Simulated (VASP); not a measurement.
# Initial- and final-state core-level shifts of Zn2Rh3, part 2 of 4

Aim: how the core levels of Zn2Rh3 differ from atom to atom, with and without the screening of the hole.

VASP 6.6.1, plane waves and PAW; the level of theory is named at each step.

So far: Starting point; Relaxation.

### 2. Relaxation (continued)

Level of this step: PBEsol; plane waves and PAW (Zn, Rh_pv) (VASP).

Relaxation path:

```
step  energy less that of the first step (eV)  largest force (eV/Å)
   1                                   0.0000                0.4246
   2                                  -0.0668                0.3629
   3                                  -0.2130                0.2007
   4                                  -0.1712                0.5290
   5                                  -0.2507                0.3211
   6                                  -0.2919                0.0296
```

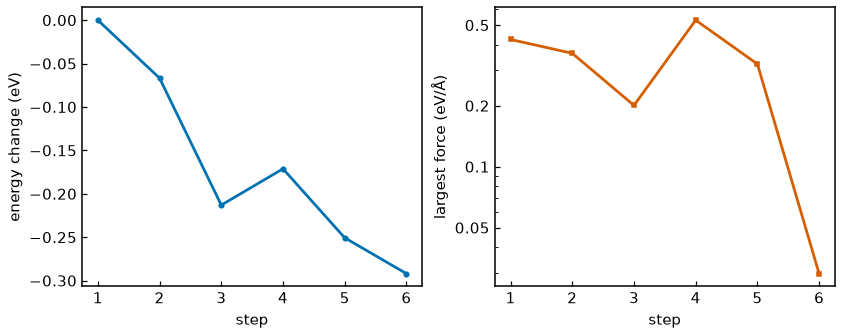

Energy and largest force along the relaxation.

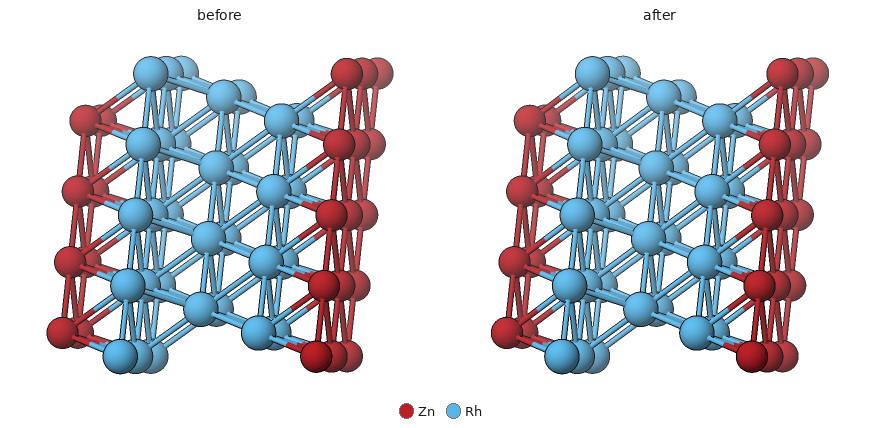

The structure before and after the relaxation, drawn at the same scale.

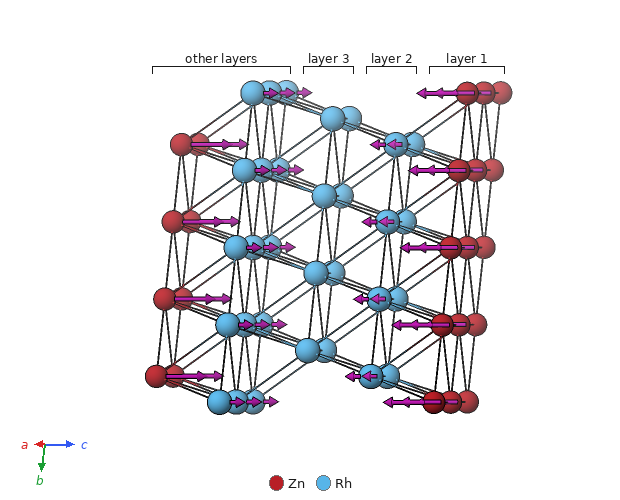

Displacements in the relaxation, exaggerated; the longest in the cell stands for 0.15 Å. 1×2×1 cells are drawn. Some periodic images of atoms are drawn too.

The atoms that moved most (Å):

```csv
atom,dx,dy,dz,length
Zn8,0.000,0.000,0.148,0.148
Zn7,0.000,0.000,0.148,0.148
Zn6,0.000,0.000,0.148,0.148
Zn5,0.000,0.000,0.148,0.148
Zn4,0.000,0.000,-0.148,0.148
Zn3,0.000,0.000,-0.148,0.148
Zn2,0.000,0.000,-0.148,0.148
Zn1,0.000,0.000,-0.148,0.148
```

Final coordinates:

```
Zn Rh
1.0
     5.41644    0.00000    0.00000
     2.70822    4.69077    0.00000
     0.00000    0.00000   22.84501
Zn Rh
8 12
Direct
  0.00000 0.00000 0.68713
  0.50000 0.00000 0.68713
  0.00000 0.50000 0.68713
  0.50000 0.50000 0.68713
  0.83333 0.33333 0.31287
  0.33333 0.33333 0.31287
  0.83333 0.83333 0.31287
  0.33333 0.83333 0.31287
  0.83333 0.33333 0.59431
  0.33333 0.33333 0.59431
  0.83333 0.83333 0.59431
  0.33333 0.83333 0.59431
  0.16667 0.16667 0.50000
  0.66667 0.16667 0.50000
  0.16667 0.66667 0.50000
  0.66667 0.66667 0.50000
  0.00000 0.00000 0.40569
  0.50000 0.00000 0.40569
  0.00000 0.50000 0.40569
  0.50000 0.50000 0.40569
```

Numbers from this step:

```yaml
free_energy_toten: -109.2344 eV
energy_at_zero_smearing: -109.1741 eV
fermi_energy: 1.573 eV
```

The forces on the free atoms are under 0.05 eV/Å.

### 3. Initial state

The cell without a hole gives, with ICORELEVEL = 1, the Kohn-Sham core levels of the initial state.

INCAR reads:

```
SYSTEM = Zn2Rh3
PREC = Normal
ENCUT = 330
EDIFF = 1E-05
NELM = 120
ISMEAR = 0
SIGMA = 0.1
LREAL = Auto
ALGO = Fast
GGA = PS
NBANDS = 171
LASPH = .TRUE.
LORBIT = 11
LWAVE = .FALSE.
LCHARG = .FALSE.
KPAR = 2
NCORE = 4
ICORELEVEL = 1
ISIF = 0
LVHAR = .TRUE.
```

POSCAR reads:

```
Zn2Rh3
1.0
    5.4164379439      0.0000000000      0.0000000000
    2.7082189719      4.6907728574      0.0000000000
    0.0000000000      0.0000000000     22.8450061240
Zn Rh
8 12
Direct
    0.0000000000      0.0000000000      0.6871256154
    0.5000000000      0.0000000000      0.6871256154
    0.0000000000      0.5000000000      0.6871256154
    0.5000000000      0.5000000000      0.6871256154
    0.8333333330      0.3333333330      0.3128743846
    0.3333333330      0.3333333330      0.3128743846
    0.8333333330      0.8333333330      0.3128743846
    0.3333333330      0.8333333330      0.3128743846
    0.8333333330      0.3333333330      0.5943131539
    0.3333333330      0.3333333330      0.5943131539
    0.8333333330      0.8333333330      0.5943131539
    0.3333333330      0.8333333330      0.5943131539
    0.1666666670      0.1666666670      0.5000000000
    0.6666666670      0.1666666670      0.5000000000
    0.1666666670      0.6666666670      0.5000000000
    0.6666666670      0.6666666670      0.5000000000
    0.0000000000      0.0000000000      0.4056868461
    0.5000000000      0.0000000000      0.4056868461
    0.0000000000      0.5000000000      0.4056868461
    0.5000000000      0.5000000000      0.4056868461
```

KPOINTS reads:

```
Automatic mesh
0
Gamma
4 4 1
0 0 0
```

PAW data sets: Zn and Rh_pv (PBE family, release 64).

Launch:

```
$ mpirun -np 8 vasp_std
```

The program printed:

```text
[banner, memory and clock lines left out]
running    8 mpi-ranks, on    1 nodes
 distrk:  each k-point on    4 cores,    2 groups
 distr:  one band on    4 cores,    1 groups

 POSCAR found type information on POSCAR ZnRh
 POSCAR found :  2 types and      20 ions
 [... a notice as in an earlier step ...]

 LDA part: xc-table for (Slater+PW92), standard interpolation
 POSCAR, INCAR and KPOINTS ok, starting setup
 FFT: planning ... GRIDC
 FFT: planning ... GRID_SOFT
 FFT: planning ... GRID
 WAVECAR not read
 entering main loop
       N       E                     dE             d eps       ncg     rms          rms(c)
DAV:   1     0.277302016403E+04    0.27730E+04   -0.12385E+05  1560   0.139E+03
DAV:   2     0.141936987526E+03   -0.26311E+04   -0.25392E+04  1368   0.453E+02
DAV:   3    -0.108438394878E+03   -0.25038E+03   -0.22968E+03  1460   0.149E+02
DAV:   4    -0.118908447096E+03   -0.10470E+02   -0.10265E+02  1464   0.321E+01
DAV:   5    -0.119086258051E+03   -0.17781E+00   -0.17752E+00  1736   0.352E+00    0.374E+01
RMM:   6    -0.110810814278E+03    0.82754E+01   -0.24415E+01  1530   0.162E+01    0.164E+01
RMM:   7    -0.113006918092E+03   -0.21961E+01   -0.13157E+01  1483   0.114E+01    0.135E+01
RMM:   8    -0.110146859174E+03    0.28601E+01   -0.32471E+00  1540   0.544E+00    0.911E+00
RMM:   9    -0.109753627002E+03    0.39323E+00   -0.16338E+00  1486   0.302E+00    0.726E+00
RMM:  10    -0.109253266211E+03    0.50036E+00   -0.26906E-01  1435   0.138E+00    0.123E+00
RMM:  11    -0.109233823843E+03    0.19442E-01   -0.32904E-02  1509   0.463E-01    0.433E-01
RMM:  12    -0.109234295902E+03   -0.47206E-03   -0.62041E-03  1564   0.211E-01    0.146E-01
RMM:  13    -0.109234251056E+03    0.44846E-04   -0.15030E-03  1594   0.129E-01    0.641E-02
RMM:  14    -0.109234276436E+03   -0.25381E-04   -0.43350E-04  1612   0.557E-02    0.237E-02
RMM:  15    -0.109234308519E+03   -0.32083E-04   -0.11527E-04  1489   0.263E-02    0.126E-02
RMM:  16    -0.109234359633E+03   -0.51114E-04   -0.34505E-05  1058   0.132E-02    0.904E-03
RMM:  17    -0.109234379189E+03   -0.19556E-04   -0.11207E-05   945   0.804E-03    0.601E-03
RMM:  18    -0.109234385577E+03   -0.63878E-05   -0.58327E-06   885   0.575E-03
   1 F= -.10923439E+03 E0= -.10917407E+03  d E =-.120626E+00
```

It took 79 s on 8 MPI ranks of Intel Xeon Platinum 8375C at 2.90GHz (Ice Lake), shared host; peak memory 1.3 GiB; 8.3 min of CPU time.

Parts of OUTCAR (step 3):

```text
 Found      4 irreducible k-points:

   NELECT =     276.0000    total number of electrons

 the core state eigenenergies are
   1-  1s  -9520.2396  2s  -1153.7624  2p   -999.4203  3s   -124.6084  3p    -78.7598

   2-  1s  -9520.2396  2s  -1153.7624  2p   -999.4203  3s   -124.6084  3p    -78.7598

   3-  1s  -9520.2396  2s  -1153.7624  2p   -999.4203  3s   -124.6084  3p    -78.7598

   4-  1s  -9520.2396  2s  -1153.7624  2p   -999.4203  3s   -124.6084  3p    -78.7598

   5-  1s  -9520.2396  2s  -1153.7624  2p   -999.4203  3s   -124.6084  3p    -78.7598

   6-  1s  -9520.2396  2s  -1153.7624  2p   -999.4203  3s   -124.6084  3p    -78.7598

   7-  1s  -9520.2396  2s  -1153.7624  2p   -999.4203  3s   -124.6084  3p    -78.7598

   8-  1s  -9520.2396  2s  -1153.7624  2p   -999.4203  3s   -124.6084  3p    -78.7598

   9-  1s -23029.3446  2s  -3334.5312  2p  -2987.6176  3s   -591.7529  3p   -477.7486
       3d   -295.6046  4s    -77.0902
  10-  1s -23029.3446  2s  -3334.5312  2p  -2987.6176  3s   -591.7529  3p   -477.7486
       3d   -295.6046  4s    -77.0902
  11-  1s -23029.3446  2s  -3334.5312  2p  -2987.6176  3s   -591.7529  3p   -477.7486
       3d   -295.6046  4s    -77.0902
  12-  1s -23029.3446  2s  -3334.5312  2p  -2987.6176  3s   -591.7529  3p   -477.7486
       3d   -295.6046  4s    -77.0902
  13-  1s -23029.6725  2s  -3334.8744  2p  -2987.9603  3s   -592.0757  3p   -478.0715
       3d   -295.9304  4s    -77.3637
  14-  1s -23029.6725  2s  -3334.8744  2p  -2987.9603  3s   -592.0757  3p   -478.0715
       3d   -295.9304  4s    -77.3637
  15-  1s -23029.6725  2s  -3334.8744  2p  -2987.9603  3s   -592.0757  3p   -478.0715
       3d   -295.9304  4s    -77.3637
  16-  1s -23029.6725  2s  -3334.8744  2p  -2987.9603  3s   -592.0757  3p   -478.0715
       3d   -295.9304  4s    -77.3637
  17-  1s -23029.3446  2s  -3334.5312  2p  -2987.6176  3s   -591.7529  3p   -477.7486
       3d   -295.6046  4s    -77.0902
  18-  1s -23029.3446  2s  -3334.5312  2p  -2987.6176  3s   -591.7529  3p   -477.7486
       3d   -295.6046  4s    -77.0902
  19-  1s -23029.3446  2s  -3334.5312  2p  -2987.6176  3s   -591.7529  3p   -477.7486
       3d   -295.6046  4s    -77.0902
  20-  1s -23029.3446  2s  -3334.5312  2p  -2987.6176  3s   -591.7529  3p   -477.7486
       3d   -295.6046  4s    -77.0902

 E-fermi :   1.5731

 k-point     1 :       0.0000    0.0000    0.0000
  band No.  band energies     occupation
    ...
    130       0.9028      2.00000
    131       1.4700      1.85534
    132       1.6151      0.55287
    133       1.6151      0.55281
    134       1.6151      0.55281
    135       1.7568      0.00938
    136       1.7568      0.00937
    137       2.0771      0.00000
    138       2.0771      0.00000
    139       2.0771      0.00000
    ...

 k-point     2 :       0.2500   -0.0000    0.0000
  band No.  band energies     occupation
    ...
    133       0.9537      2.00000
    134       1.3064      1.99984
    135       1.3297      1.99942
    136       1.3297      1.99942
    137       1.5921      0.78811
    138       1.7596      0.00835
    139       1.7872      0.00246
    140       1.8388      0.00017
    141       1.8608      0.00005
    142       1.8785      0.00002
    ...

 POSITION                                       TOTAL-FORCE (eV/Angst)
 -----------------------------------------------------------------------------------
      0.00000      0.00000     15.69739         0.000000     -0.000000     -0.029781
      2.70822      0.00000     15.69739        -0.000000     -0.000000     -0.029781
      1.35411      2.34539     15.69739         0.000000      0.000000     -0.029781
      4.06233      2.34539     15.69739        -0.000000      0.000000     -0.029781
      5.41644      1.56359      7.14762        -0.000000     -0.000000      0.029781
      2.70822      1.56359      7.14762         0.000000      0.000000      0.029781
      6.77055      3.90898      7.14762         0.000000      0.000000      0.029781
      4.06233      3.90898      7.14762        -0.000000     -0.000000      0.029781
      5.41644      1.56359     13.57709        -0.000000      0.000000      0.021940
      2.70822      1.56359     13.57709         0.000000     -0.000000      0.021940
      6.77055      3.90898     13.57709        -0.000000      0.000000      0.021940
      4.06233      3.90898     13.57709        -0.000000     -0.000000      0.021940
      1.35411      0.78180     11.42250         0.000000     -0.000000     -0.000000
      4.06233      0.78180     11.42250         0.000000     -0.000000     -0.000000
      2.70822      3.12718     11.42250         0.000000      0.000000     -0.000000
      5.41644      3.12718     11.42250         0.000000      0.000000     -0.000000
      0.00000      0.00000      9.26792         0.000000     -0.000000     -0.021940
      2.70822      0.00000      9.26792         0.000000      0.000000     -0.021940
      1.35411      2.34539      9.26792         0.000000     -0.000000     -0.021940
      4.06233      2.34539      9.26792         0.000000      0.000000     -0.021940
 -----------------------------------------------------------------------------------
    total drift:                                0.000001      0.000001      0.000001

  FREE ENERGIE OF THE ION-ELECTRON SYSTEM (eV)
  ---------------------------------------------------
  free  energy   TOTEN  =      -109.2343855767 eV

  energy  without entropy=     -109.1137597675  energy(sigma->0) =     -109.17407267

 total charge
# of ion       s       p       d       tot
------------------------------------------
    1        0.596   0.439   9.730  10.766
    2        0.596   0.439   9.730  10.766
    3        0.596   0.439   9.730  10.766
    4        0.596   0.439   9.730  10.766
    5        0.596   0.439   9.730  10.766
    6        0.596   0.439   9.730  10.766
    7        0.596   0.439   9.730  10.766
    8        0.596   0.439   9.730  10.766
    9        0.398   6.289   7.111  13.798
   10        0.398   6.289   7.111  13.798
   11        0.398   6.289   7.111  13.798
   12        0.398   6.289   7.111  13.798
   13        0.404   6.306   7.051  13.761
   14        0.404   6.306   7.051  13.761
   15        0.404   6.306   7.051  13.761
   16        0.404   6.306   7.051  13.761
   17        0.398   6.289   7.111  13.798
   18        0.398   6.289   7.111  13.798
   19        0.398   6.289   7.111  13.798
   20        0.398   6.289   7.111  13.798
--------------------------------------------------
tot          9.569  79.049 162.936 251.554

[... 8 parts as in an earlier step ...]

[... 3 further parts left out ...]
```

These are scalar-relativistic Kohn-Sham levels of the ground state, with no core hole, so they are not binding energies.

The two shallowest core shells; atoms whose shallowest level rounds to another's at 0.01 eV are left out. Core levels, by row:

| atom | shell | level below the Fermi level (eV) |
| --- | --- | --- |
| Zn1 | 3s | 126.2 |
| Zn1 | 3p | 80.33 |
| Rh9 | 3d | 297.2 |
| Rh9 | 4s | 78.66 |
| Rh13 | 3d | 297.5 |
| Rh13 | 4s | 78.94 |

[end of part 2 of 4]

[Lines on the potential files, build, host, timing and source positions are cut from VASP's logs without a mark.]

[Logs are printed without paths, hosts, clocks, repeated set-up lines and the standing remarks that a program may print on its own settings, such as how far it seeks lower states.]

[Hosts, paths, dates, database ids (printed as entryN), source tags and the programs' standing remarks are cut or masked in the printed files.]
